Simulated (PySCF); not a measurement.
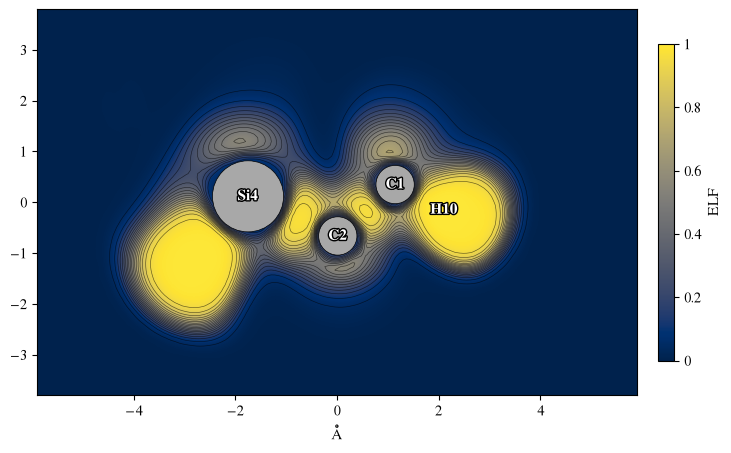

C2H9ClFSi3 (SMILES C[C@H](F)[SiH2][Si]([SiH3])Cl) (doublet). Electron localisation function on the plane of atoms C1, C2 and Si4. Grey discs cover the atomic cores.

Geometry: GFN2-xTB.

All numbers below come from PySCF 2.14.0, density-fitted response routines, UKS B3LYP, pcH-1 on C Cl F H Si, non-relativistic, mean-field spin-orbit, GIAO.

The calculation's input:

```
{"job": {"kind": "epr", "basis": "pcH-1"}, "charge": 0, "multiplicity": 2}
C     -1.752194    -1.255497     0.219855
C     -1.318352    -0.344456    -0.910391
F     -0.157459    -0.880216    -1.486534
Si    -0.914852     1.462381    -0.364837
Si     0.975812     1.120640     0.917087
Si     2.735698    -0.342174     0.484638
Cl     1.776905     3.013640     1.282671
H     -2.682147    -0.884291     0.640241
H     -0.994325    -1.279504     1.000903
H     -1.908960    -2.271324    -0.140013
H     -2.061831    -0.369270    -1.712014
H     -2.098810     1.910130     0.393929
H     -0.976480     2.248128    -1.614868
H      2.181992    -1.696038     0.555349
H      3.762724    -0.213797     1.527131
H      3.424682    -0.209408    -0.804559
```

Launched as:

```sh
OMP_NUM_THREADS=1 python probes_run.py task.json out
```

Q: Describe what can be read from this map.

A:
- The section cuts through C, Si and H sites.
- C–C (1.52 Å): the ELF peaks at about 0.95 between the atoms, as expected for a covalent bond.
- C–Si (1.93 Å): the ELF peaks at about 1 between the atoms: a shared electron pair.
- C–H (1.09 Å): the ELF climbs to about 1 towards the hydrogen, as it does in any bond to H; an ordinary covalent bond to hydrogen.

Timing: the PySCF run behind this (16 atoms in its input) took 2.2 min (wall time) on one thread of Arm Neoverse V2, with a peak memory of 1.1 GiB. The host was shared with other jobs, which can slow a run.
